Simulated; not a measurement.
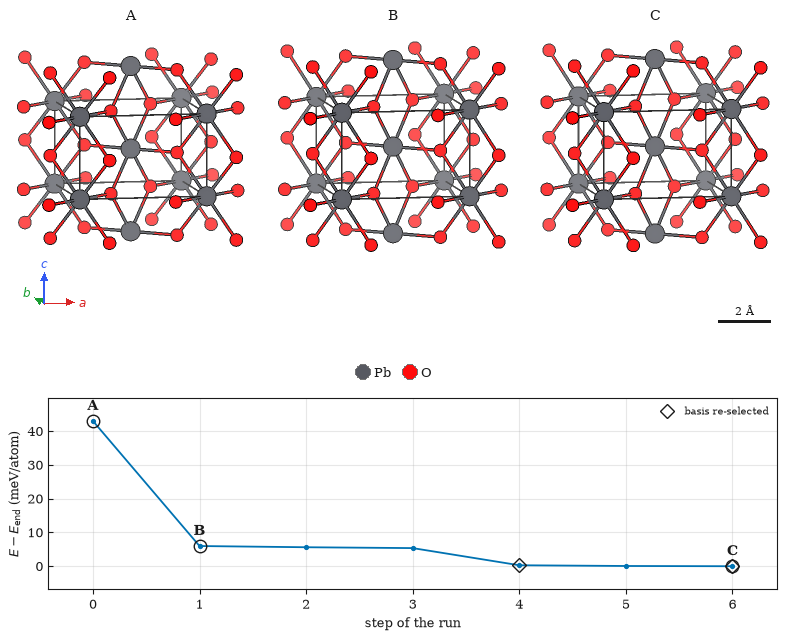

Frames of a relaxation of a crystal of PbO₂ (a generated structure, set up in P4_2/mnm) (coarse preliminary run), marked on the history of the run. The picture is a ball-and-stick view of the cell of the calculation, seen slightly off an axis.

Theory: DFT PBE, scalar-relativistic, plane waves, PAW.

The input:
```yaml
crystal:
  lattice:
    - [5.0567235523, 0.0, 0.0]
    - [0.0, 5.0567235523, 0.0]
    - [0.0, 0.0, 3.2565555144]
  atoms:
    - { symbol: Pb, position: [0.0, 0.0, 0.0] }
    - { symbol: Pb, position: [0.5, 0.5, 0.5] }
    - { symbol: O, position: [0.30496, 0.30496, 0.0] }
    - { symbol: O, position: [0.80496, 0.19504, 0.5] }
    - { symbol: O, position: [0.19504, 0.80496, 0.5] }
    - { symbol: O, position: [0.69504, 0.69504, 0.0] }
basis:
  ecutwfc: 420
kpoints:
  mp_grid: { grid: [4, 4, 6] }
hamiltonian:
  xc: pbe
scf:
  occupations: { method: gaussian, width: 0.1 }
output:
  forces: true
  stress: true
  eigenvalues: true
relax:
  adjacent_minimum: "off"
  f_tol: 0.05
  max_steps: 80
  cell: { stress_tol: 0.5 }
```

Launched with:
```bash
dft run input.yaml --threads 2 --pin off --max-ram 5632MiB --backend cpu --events-out ev --progress --plain --runs-dir out
```

Q: What happens along the run?

A: The energy falls by 43.0 meV per atom in 4 accepted moves (6 points after the start). The largest force component goes from 0.016 to 0.0011 eV/Å. Pressure: 10.85 GPa at the start and −0.01 GPa at the end. At 2 points the geometry stayed and the basis and grid were re-selected for the new cell (energy shift of 5.1 meV per atom at most each time). The largest moves relative to the cell, 0.022 Å, are those of O3, O4, O5 and O6. O3 goes along [1 1 0]. Pb stays in place. The volume changes by +6.7 %, with a = b 5.057 → 5.083 Å (+0.5 %), c 3.257 → 3.439 Å (+5.6 %). Some distances before and after: Pb1–O4 2.144 → 2.205 Å, Pb1–O3 2.181 → 2.214 Å. Among the angles between lasting bonds that change: Pb2–O3–Pb2 98.8° → 102.5°, O4–Pb1–O4 98.8° → 102.5°, O4–Pb1–O5 81.2° → 77.5°. The space group stays P4_2/mnm (No. 136). From step 0 to 1: O atoms move most (0.03 Å), volume +6.4 %, energy −37.0 meV per atom. From step 1 to 6: volume +0.3 %, energy −6.0 meV per atom.

```json
{"step": "0", "E − E(0), meV/atom": "0.00", "largest force component, eV/Å": "0.0160", "pressure, GPa": "10.85", "volume, Å³/atom": "13.879", "note": ""}
{"step": "1", "E − E(0), meV/atom": "-37.04", "largest force component, eV/Å": "0.1180", "pressure, GPa": "0.41", "volume, Å³/atom": "14.761", "note": ""}
{"step": "2", "E − E(0), meV/atom": "-37.40", "largest force component, eV/Å": "0.0452", "pressure, GPa": "-0.03", "volume, Å³/atom": "14.797", "note": ""}
{"step": "3", "E − E(0), meV/atom": "-37.66", "largest force component, eV/Å": "0.0120", "pressure, GPa": "-0.12", "volume, Å³/atom": "14.787", "note": ""}
{"step": "4", "E − E(0), meV/atom": "-42.74", "largest force component, eV/Å": "0.0132", "pressure, GPa": "0.43", "volume, Å³/atom": "14.787", "note": "same geometry, new basis"}
{"step": "5", "E − E(0), meV/atom": "-42.96", "largest force component, eV/Å": "0.0010", "pressure, GPa": "-0.01", "volume, Å³/atom": "14.810", "note": ""}
{"step": "6", "E − E(0), meV/atom": "-43.03", "largest force component, eV/Å": "0.0011", "pressure, GPa": "-0.01", "volume, Å³/atom": "14.810", "note": "same geometry, new basis"}
```

Timing: the PBE cell relaxation behind this (6 atoms in its input) needed 16 s (wall time) on 2 threads of Arm Neoverse V1, with a peak memory of 0.38 GiB. The host was shared, so the time is rough. The program was a development build.
